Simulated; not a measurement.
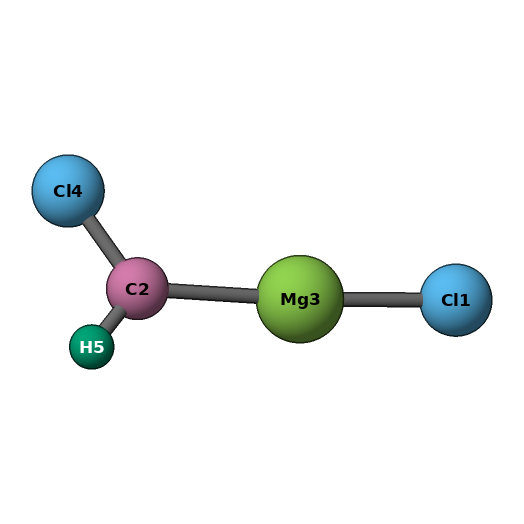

The questions are on Mulliken charges. The species has charge +1 and is a spin singlet. The geometry was computed by an optimisation with PBE0-D4/def2-TZVP. No frequency run is at hand to confirm it as a minimum. Properties computed with RKS PBE0-D4/def2-TZVP.

Give the Mulliken charges atom by atom.

```tsv
atom	value (e)
Cl1	−0.32
C2	−0.10
Mg3	0.88
Cl4	0.29
H5	0.25
```

Mulliken values depend strongly on the basis set and can even reverse the polarity of a bond.

Cost: the PBE0-D4/def2-TZVP run behind this (5 atoms in its input) took 25 s (wall time) on 2 threads of Arm Neoverse V1. The host was shared, so the time is rough. The program was a development build.
